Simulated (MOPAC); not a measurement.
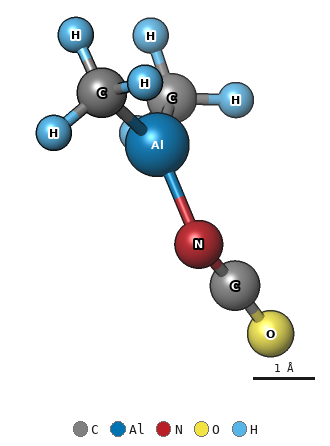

*The starting structure (ball-and-stick view, seen at a tilt). Sticks mark near contacts.*

Bond lengths as drawn: Al–C 1.93 to 1.94 Å, Al–N 1.80 Å, C–H 1.09 Å, C–N 1.23 Å and C–O 1.18 Å.

## C$_{3}$H$_{6}$AlNO (charge +1): geometry relaxation (part 1 of 4)

System: C$_{3}$H$_{6}$AlNO, charge +1, multiplicity 2.
Method: PM6-DH2X, unrestricted, dispersion DH2X (MOPAC 23.2.5).

The geometry was optimised with PM6-DH2X.

**Input (mol.mop)**
```
CYCLES=300 UHF GNORM=0.05 CHARGE=1 DISP PM6-DH2X AUX(PRECISION=6) THREADS=1
job C3H6AlNO

C     -0.758807 +1    -1.524269 +1    -0.010009 +1
Al     0.162629 +1     0.182359 +1     0.020989 +1
C      2.067796 +1     0.429687 +1    -0.173258 +1
N     -0.854782 +1     1.648581 +1     0.245491 +1
C     -2.077223 +1     1.661325 +1     0.371953 +1
O     -3.227986 +1     1.880059 +1     0.507177 +1
H     -1.391097 +1    -1.586161 +1    -0.897714 +1
H     -1.388669 +1    -1.627415 +1     0.874970 +1
H     -0.035792 +1    -2.340969 +1    -0.031736 +1
H      2.470216 +1     0.865845 +1     0.745002 +1
H      2.560110 +1    -0.521873 +1    -0.374930 +1
H      2.258992 +1     1.126972 +1    -0.993447 +1
```

Hardware: 1 thread of Intel Xeon @ 2.50GHz (Skylake/Cascade Lake), 128 GiB of memory available, shared host.

Launch command:
```bash
mopac mol.mop
```

**What the program printed**
```
MOPAC v23.2.5
PM6-DH2X CALCULATION RESULTS

 *  PM6-DH2X   - CORRECT DISPERSION, HALOGEN AND HYDROGEN BOND TERMS USING PM6-DH2X
 *  UHF        - UNRESTRICTED HARTREE-FOCK CALCULATION
 *
 *
 *
 *                 CHARGE ON SYSTEM = +1
 *
 *
 *
 *  THREADS=1  - MULTI-THREADING NOT USED
 *  CYCLES=    - DO A MAXIMUM OF 300 STEPS
 *  GNORM      - EXIT WHEN GRADIENT NORM DROPS BELOW 0.050
 *  AUX        - OUTPUT AUXILIARY INFORMATION
 *  DISP       - PRINT DISPERSION AND HYDROGEN BOND ENERGIES
CYCLES=300 UHF GNORM=0.05 CHARGE=1 DISP PM6-DH2X AUX(PRECISION=6) THREADS=1
 job C3H6AlNO

   ATOM   CHEMICAL          X               Y               Z
  NUMBER   SYMBOL      (ANGSTROMS)     (ANGSTROMS)     (ANGSTROMS)

     1       C         -0.75880700  *  -1.52426900  *  -0.01000900  *
     2      Al          0.16262900  *   0.18235900  *   0.02098900  *
     3       C          2.06779600  *   0.42968700  *  -0.17325800  *
     4       N         -0.85478200  *   1.64858100  *   0.24549100  *
     5       C         -2.07722300  *   1.66132500  *   0.37195300  *
     6       O         -3.22798600  *   1.88005900  *   0.50717700  *
     7       H         -1.39109700  *  -1.58616100  *  -0.89771400  *
     8       H         -1.38866900  *  -1.62741500  *   0.87497000  *
     9       H         -0.03579200  *  -2.34096900  *  -0.03173600  *
    10       H          2.47021600  *   0.86584500  *   0.74500200  *
    11       H          2.56011000  *  -0.52187300  *  -0.37493000  *
    12       H          2.25899200  *   1.12697200  *  -0.99344700  *

          CARTESIAN COORDINATES

    NO.       ATOM           X           Y           Z

     1         C         -0.7588     -1.5243     -0.0100
     2        Al          0.1626      0.1824      0.0210
     3         C          2.0678      0.4297     -0.1733
     4         N         -0.8548      1.6486      0.2455
     5         C         -2.0772      1.6613      0.3720
     6         O         -3.2280      1.8801      0.5072
     7         H         -1.3911     -1.5862     -0.8977
     8         H         -1.3887     -1.6274      0.8750
     9         H         -0.0358     -2.3410     -0.0317
    10         H          2.4702      0.8658      0.7450
    11         H          2.5601     -0.5219     -0.3749
    12         H          2.2590      1.1270     -0.9934

           Empirical Formula: C3 H6 N O Al  =    12 atoms

      MOLECULAR POINT GROUP   :   C1

          UHF CALCULATION, NO. OF ALPHA ELECTRONS =   16
                           NO. OF BETA  ELECTRONS =   15

          Geometry optimization using EF

          *********************************************
          *                                           *
          *                 WARNING                   *
          *                                           *
          *********************************************

          Dispersion parameters missing for Aluminum

          *********************************************
          *                                           *
          *              END OF WARNING               *
          *                                           *
          *********************************************

          DIAGONAL MATRIX USED AS START HESSIAN
```

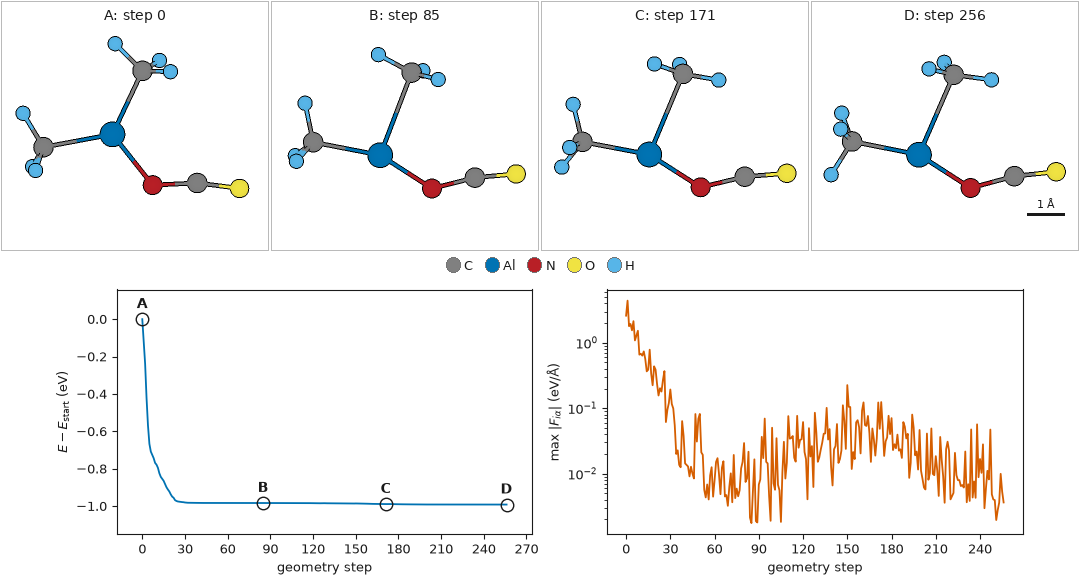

*Frames of the relaxation (ball-and-stick view, seen at a tilt) above the curves, on which the letters mark them (steps are counted from 0).*

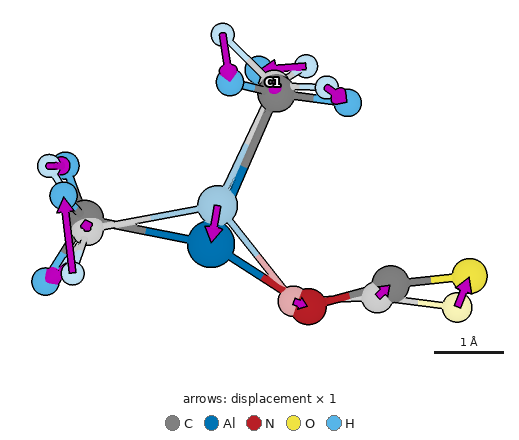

*Start (faint) and end (solid) with the displacements as pink arrows, at true length (ball-and-stick view, seen at a tilt). The two geometries are laid on each other by the best rigid fit.*

Over 256 geometry steps the energy falls by 0.991 eV. The largest force component goes from 2.6 to 0.0036 eV/Å. The atom that moves furthest after the best rigid fit is H10 (1.14 Å). Largest moves by element: H 1.14 Å, Al 0.58 Å, O 0.49 Å, C 0.27 Å, N 0.23 Å. Among the contacts that change: C1–Al2 1.940 → 2.434 Å, Al2–N4 1.799 → 1.693 Å, Al2–C3 1.931 → 1.876 Å, N4–C5 1.229 → 1.249 Å. Among the angles that change: C3–Al2–N4 117.8° → 158.3°, C1–Al2–C3 125.4° → 101.7°, Al2–C1–H9 110.1° → 91.4°. (Atoms are counted from 1 in the order of the input.)

```
 CYCLE:     1 TIME:   0.164 TIME LEFT:  2.00D  GRAD.:   110.042 HEAT:  178.5207
 CYCLE:     2 TIME:   0.012 TIME LEFT:  2.00D  GRAD.:   140.497 HEAT:  175.8524
 CYCLE:     3 TIME:   0.008 TIME LEFT:  2.00D  GRAD.:    80.699 HEAT:  173.0094
 CYCLE:     4 TIME:   0.008 TIME LEFT:  2.00D  GRAD.:    83.039 HEAT:  168.7837
 CYCLE:     5 TIME:   0.008 TIME LEFT:  2.00D  GRAD.:    73.387 HEAT:  165.4121
 CYCLE:     6 TIME:   0.004 TIME LEFT:  2.00D  GRAD.:    74.962 HEAT:  163.1441
 CYCLE:     7 TIME:   0.008 TIME LEFT:  2.00D  GRAD.:    52.389 HEAT:  162.1912
 CYCLE:     8 TIME:   0.004 TIME LEFT:  2.00D  GRAD.:    56.708 HEAT:  161.7830
 CYCLE:     9 TIME:   0.008 TIME LEFT:  2.00D  GRAD.:    51.365 HEAT:  161.3780
 CYCLE:    10 TIME:   0.004 TIME LEFT:  2.00D  GRAD.:    24.243 HEAT:  160.7965
[... 237 lines of further cycles ...]
 CYCLE:   248 TIME:   0.008 TIME LEFT:  2.00D  GRAD.:     2.374 HEAT:  155.6602
 CYCLE:   249 TIME:   0.004 TIME LEFT:  2.00D  GRAD.:     0.261 HEAT:  155.6578
 CYCLE:   250 TIME:   0.004 TIME LEFT:  2.00D  GRAD.:     0.242 HEAT:  155.6577
 CYCLE:   251 TIME:   0.004 TIME LEFT:  2.00D  GRAD.:     0.191 HEAT:  155.6577
 CYCLE:   252 TIME:   0.008 TIME LEFT:  2.00D  GRAD.:     0.118 HEAT:  155.6576
 CYCLE:   253 TIME:   0.004 TIME LEFT:  2.00D  GRAD.:     0.158 HEAT:  155.6576
 CYCLE:   254 TIME:   0.004 TIME LEFT:  2.00D  GRAD.:     0.224 HEAT:  155.6575
 CYCLE:   255 TIME:   0.008 TIME LEFT:  2.00D  GRAD.:     0.540 HEAT:  155.6575
 CYCLE:   256 TIME:   0.004 TIME LEFT:  2.00D  GRAD.:     0.270 HEAT:  155.6571
 CYCLE:   257 TIME:   0.004 TIME LEFT:  2.00D  GRAD.:     0.272 HEAT:  155.6569

 HEAT OF FORMATION IS ESSENTIALLY STATIONARY

 -------------------------------------------------------------------------------
 CYCLES=300 UHF GNORM=0.05 CHARGE=1 DISP PM6-DH2X AUX(PRECISION=6) THREADS=1
 job C3H6AlNO

     GEOMETRY OPTIMISED USING EIGENVECTOR FOLLOWING (EF).
     SCF FIELD WAS ACHIEVED

                              PM6-DH2X CALCULATION

          FINAL HEAT OF FORMATION =        155.65691 KCAL/MOL =     651.26849 KJ/MOL

          TOTAL ENERGY            =     -22210.92679 KCAL/MOL = ELECTRONIC ENERGY + CORE-CORE REPULSION
          ENERGY OF ATOMS         =      22367.45544 KCAL/MOL
                              SUM =        156.52864 KCAL/MOL
          DISPERSION ENERGY       =         -0.87174 KCAL/MOL
                              SUM =        155.65691 KCAL/MOL = FINAL HEAT OF FORMATION

          TOTAL ENERGY            =       -963.15694 EV
          ELECTRONIC ENERGY       =      -3180.17285 EV
          CORE-CORE REPULSION     =       2217.01590 EV
          COSMO AREA              =        146.39 SQUARE ANGSTROMS
          COSMO VOLUME            =        139.59 CUBIC ANGSTROMS

          GRADIENT NORM           =          0.27239          =       0.07863 PER ATOM
          IONIZATION POTENTIAL    =         15.574652 EV
          ALPHA SOMO LUMO (EV)    =        -15.575 -4.423
          BETA  SOMO LUMO (EV)    =        -15.775 -6.497
          NO. OF ALPHA ELECTRONS  =         16
          NO. OF BETA  ELECTRONS  =         15
          MOLECULAR WEIGHT        =         99.0680         POINT GROUP:  C1

          MOLECULAR DIMENSIONS (Angstroms)

            Atom       Atom       Distance
            H    10    O     6     6.19733
            H    12    H     9     3.85425
            H     7    N     4     2.19622

          SCF CALCULATIONS        =        303

          WALL-CLOCK TIME         =      1.957 SECONDS
          COMPUTATION TIME        =      1.939 SECONDS

   ATOM   CHEMICAL          X               Y               Z
  NUMBER   SYMBOL      (ANGSTROMS)     (ANGSTROMS)     (ANGSTROMS)

     1       C         -0.81490227  *  -1.45507889  *   0.10960450  *
     2      Al          0.34010486  *   0.68532042  *   0.02354566  *
     3       C          2.10583836  *   0.15070889  *  -0.31915926  *
     4       N         -0.95491417  *   1.73047441  *   0.33696535  *
     5       C         -2.18993988  *   1.54751085  *   0.38584241  *
     6       O         -3.34901842  *   1.55598125  *   0.47063271  *
     7       H         -0.75103321  *  -1.57246356  *  -0.96048083  *
     8       H         -1.78331134  *  -1.28342389  *   0.54347492  *
     9       H         -0.04994662  *  -1.87261926  *   0.74636051  *
    10       H          2.51631471  *  -0.44475739  *   0.51272368  *
    11       H          2.17794339  *  -0.44978943  *  -1.24026098  *
    12       H          2.75246248  *   1.04015102  *  -0.44550313  *

                             CARTESIAN COORDINATES

   1    C       -0.814902268    -1.455078895     0.109604502
   2   Al        0.340104858     0.685320415     0.023545655
   3    C        2.105838358     0.150708890    -0.319159264
   4    N       -0.954914174     1.730474407     0.336965354
   5    C       -2.189939877     1.547510852     0.385842408
   6    O       -3.349018421     1.555981248     0.470632714
   7    H       -0.751033206    -1.572463562    -0.960480827
   8    H       -1.783311336    -1.283423892     0.543474921
   9    H       -0.049946622    -1.872619258     0.746360513
  10    H        2.516314708    -0.444757390     0.512723680
  11    H        2.177943391    -0.449789434    -1.240260982
  12    H        2.752462480     1.040151020    -0.445503126

           Empirical Formula: C3 H6 N O Al  =    12 atoms

      MOLECULAR POINT GROUP   :   C1

          ALPHA EIGENVALUES
 -38.56847 -37.16298 -29.61465 -29.37439 -25.19875 -21.76631 -21.06626 -20.38909
 -19.86498 -19.74556 -18.59867 -18.46648 -17.92465 -16.52002 -15.81867 -15.57465
  -4.42341  -4.11490  -3.38884  -2.81957  -2.44930  -1.11754   0.08019   0.72425
   0.75057   1.05518   1.30356   1.30738   1.96476   2.41632  79.21751  79.37023
  81.25792  81.53953  82.88117

           BETA EIGENVALUES
 -38.53541 -37.11804 -29.36874 -29.16870 -25.17391 -21.69069 -21.05084 -20.34235
 -19.53161 -19.45369 -18.58527 -18.41481 -17.66173 -16.02656 -15.77480  -6.49651
  -4.14896  -4.05943  -3.36459  -2.47651  -2.22035  -1.09478   0.09983   0.93935
   0.97271   1.26892   1.30809   1.31667   1.98287   2.42164  79.42842  79.59080
  81.22684  81.73174  82.96222

              NET ATOMIC CHARGES AND DIPOLE CONTRIBUTIONS

  ATOM NO.   TYPE          CHARGE      No. of ELECS.   s-Pop       p-Pop       d-Pop
    1          C          -0.438041        4.4380     1.18004     3.25800
    2         Al           1.154801        1.8452     0.82586     0.94185     0.07749
    3          C          -0.717277        4.7173     1.11929     3.59799
    4          N          -0.593741        5.5937     1.64385     3.94989
    5          C           0.594670        3.4053     1.06578     2.33954
    6          O          -0.188329        6.1883     1.84639     4.34194
    7          H           0.180128        0.8199     0.81987
    8          H           0.178681        0.8213     0.82132
    9          H           0.184221        0.8158     0.81578
   10          H           0.212787        0.7872     0.78721
   11          H           0.211890        0.7881     0.78811
   12          H           0.220210        0.7798     0.77979
 DIPOLE           X         Y         Z       TOTAL
 POINT-CHG.     4.406    -2.706    -0.885     5.246
 HYBRID        -0.546    -0.551    -0.020     0.776
 SUM            3.860    -3.258    -0.905     5.131

          ATOMIC ORBITAL ELECTRON POPULATIONS

     Atom    s        px        py        pz      x^2-y^2     xz        z^2       yz        xy
    1  C   1.18004   1.15337   0.94287   1.16175
    2 Al   0.82586   0.52368   0.25597   0.16220   0.02188   0.01348   0.01020   0.00652   0.02541
    3  C   1.11929   1.17121   1.21647   1.21030
    4  N   1.64385   1.09085   1.34796   1.51109
    5  C   1.06578   0.82475   0.74479   0.77000
    6  O   1.84639   1.20834   1.54464   1.58896
    7  H   0.81987
    8  H   0.82132
    9  H   0.81578
   10  H   0.78721
   11  H   0.78811
   12  H   0.77979

                    (SZ)    =    0.500000
                    (S**2)  =    0.753414

          ATOMIC ORBITAL SPIN POPULATIONS

    Atom   Total    s     px     py     pz   x^2-y^2  xz     z^2    yz     xy
         Atomic
    1  C  0.9904  0.024  0.109  0.822  0.035
    2 Al  0.0317 -0.006  0.007  0.029 -0.001  0.000  0.000  0.000  0.000  0.001
    3  C  0.0159  0.001  0.014  0.000  0.001
    4  N  0.0272  0.001  0.001  0.024  0.002
    5  C -0.0018 -0.000 -0.000  0.000 -0.001
    6  O  0.0115  0.000  0.000  0.010  0.000
    7  H -0.0239 -0.024
    8  H -0.0285 -0.028
    9  H -0.0241 -0.024
   10  H -0.0005 -0.000
   11  H -0.0005 -0.000
   12  H  0.0025  0.002

 *                    *
 * JOB ENDED NORMALLY *
 *                    *

 TOTAL JOB TIME:             1.96 SECONDS

 == MOPAC DONE ==
```

**Trajectory as extended XYZ (Å, eV, eV/Å), 66 of the 257 frames kept, from step=0 to step=256**
```
12
Properties=species:S:1:pos:R:3:forces:R:3 step=0 energy=7.74139
C    -0.7588   -1.5243   -0.0100   -1.3352  -0.2090   0.1261
Al    0.1626    0.1824    0.0210    2.5936   0.4372  -0.2675
C     2.0678    0.4297   -0.1733   -0.8071  -0.0769   0.0796
N    -0.8548    1.6486    0.2455    1.0045  -1.4261  -0.1647
C    -2.0772    1.6613    0.3720   -2.5737   1.6058   0.3418
O    -3.2280    1.8801    0.5072    0.3738  -0.4514  -0.0590
H    -1.3911   -1.5862   -0.8977   -0.0726   0.0641  -0.2595
H    -1.3887   -1.6274    0.8750   -0.0792  -0.0165   0.2325
H    -0.0358   -2.3410   -0.0317    0.5732   0.0923   0.0078
H     2.4702    0.8658    0.7450    0.1099   0.0165   0.0947
H     2.5601   -0.5219   -0.3749    0.1233  -0.0799  -0.0263
H     2.2590    1.1270   -0.9934    0.0896   0.0438  -0.1055
12
Properties=species:S:1:pos:R:3:forces:R:3 step=4 energy=7.17295
C    -0.8461   -1.6313   -0.0104   -0.7651  -0.4698   0.0032
Al    0.2261    0.2858    0.0275    1.5492   0.2030  -0.2204
C     2.1229    0.4172   -0.1852   -1.3798   0.0826   0.0299
N    -0.9007    1.5125    0.2520    0.6737   0.7381   0.0301
C    -2.0970    1.7216    0.3796   -1.2958  -0.7043   0.0582
O    -3.2389    1.8916    0.5005   -0.5199   0.5375   0.0946
H    -1.4007   -1.5480   -0.9549    0.0425   0.1774   0.2225
H    -1.3997   -1.6016    0.9371    0.0239   0.1692  -0.2141
H     0.0073   -2.2791   -0.0252    0.5804  -0.2041  -0.0112
H     2.4816    0.8676    0.7486    0.3783   0.0212   0.0949
H     2.5800   -0.5296   -0.3832    0.4553  -0.4205  -0.1262
H     2.2714    1.1375   -1.0154    0.2573  -0.1301   0.0383
12
Properties=species:S:1:pos:R:3:forces:R:3 step=8 energy=6.99801
C    -0.8669   -1.6743   -0.0121    0.3924  -0.0790   0.2271
Al    0.2632    0.3414    0.0225   -0.1586   0.1460   0.0054
C     2.1191    0.3951   -0.1877    0.0826  -0.0446  -0.0965
N    -0.9202    1.5302    0.2660    1.2790  -0.0960  -0.0947
C    -2.1310    1.6467    0.3766   -1.5250   0.1077   0.1384
O    -3.2505    1.9347    0.5006   -0.3621   0.0459   0.0338
H    -1.4068   -1.5335   -0.9199   -0.2132   0.0584  -0.4253
H    -1.4066   -1.5930    0.9138   -0.1190   0.0077   0.2207
H     0.0395   -2.2782   -0.0223   -0.0041   0.0426  -0.0205
H     2.5191    0.8484    0.7320    0.3393  -0.0272   0.1701
H     2.6141   -0.5544   -0.3908    0.0285  -0.0921  -0.0249
H     2.3094    1.1155   -1.0072    0.2603  -0.0695  -0.1337
12
Properties=species:S:1:pos:R:3:forces:R:3 step=12 energy=6.91728
C    -0.8558   -1.6792   -0.0089    0.0169   0.0969  -0.0958
Al    0.2839    0.4035    0.0295    0.2268  -0.0873  -0.0730
C     2.1526    0.3610   -0.2070   -0.1567  -0.1626   0.2329
N    -0.9460    1.5326    0.3013   -0.0722   0.0462   0.0483
C    -2.1774    1.6345    0.3818   -0.7377   0.2150   0.0525
O    -3.3002    1.9442    0.4863    0.5089  -0.2616  -0.0531
H    -1.4092   -1.5321   -0.9337    0.1470  -0.0100   0.1132
H    -1.4130   -1.6011    0.9164    0.1004  -0.0106  -0.0287
H     0.0580   -2.2703   -0.0279   -0.1111   0.1308   0.0127
H     2.6018    0.7832    0.7106    0.1576  -0.0010   0.0559
H     2.6345   -0.6041   -0.3984   -0.2574  -0.0844  -0.0047
H     2.3904    1.0377   -1.0356    0.1774   0.1285  -0.2602
```
